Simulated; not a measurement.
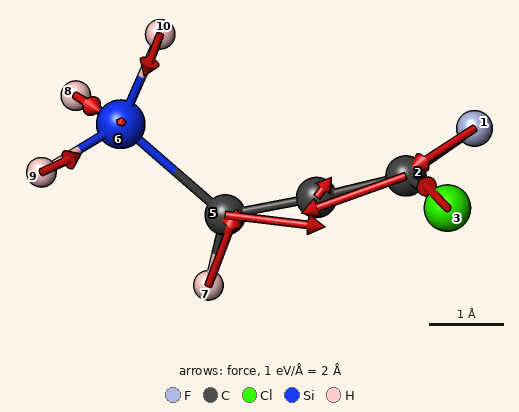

Starting geometry of C₃H₄ClFSi with the computed forces as red arrows. The picture is a ball-and-stick view, seen at a tilt.

The start comes from PBE-D4/def2-SVP.

Theory: RKS PBE0-D4/def2-TZVP. (force threshold 0.005 eV/Å; at most 150 steps)

What follows when this structure is relaxed?

It isn't relaxed: the largest force vector, on a C atom, is 0.76 eV/Å. The final displacements follow the starting forces only in part (cosine between the two patterns 0.59). The largest move after the best rigid fit is that of the F atom, 0.060 Å. By element the largest moves are F 0.060 Å, H 0.056 Å, Cl 0.047 Å, C 0.041 Å, Si 0.025 Å. Among the contacts that change: C–Cl 1.735 → 1.709 Å, H–Si 1.507 → 1.486 Å, C–Si 1.893 → 1.873 Å, C–C 1.320 → 1.299 Å. After 6 accepted moves (8 points after the start) the energy has fallen by 5.96 kJ/mol. The largest force component goes from 0.67 to 0.0039 eV/Å. The line search rejected the trial steps at points 2, 4 of the run, counted from 0.

Timing: the PBE0-D4/def2-TZVP relaxation behind this (10 atoms in its input) took 15 s on 4 threads of AMD EPYC 9R45. The command was `dft run in.yaml --threads 4 --pin off --events-out ev --progress --plain --max-ram 10444MiB`. The host was shared, so the time is rough. The program was a development build.
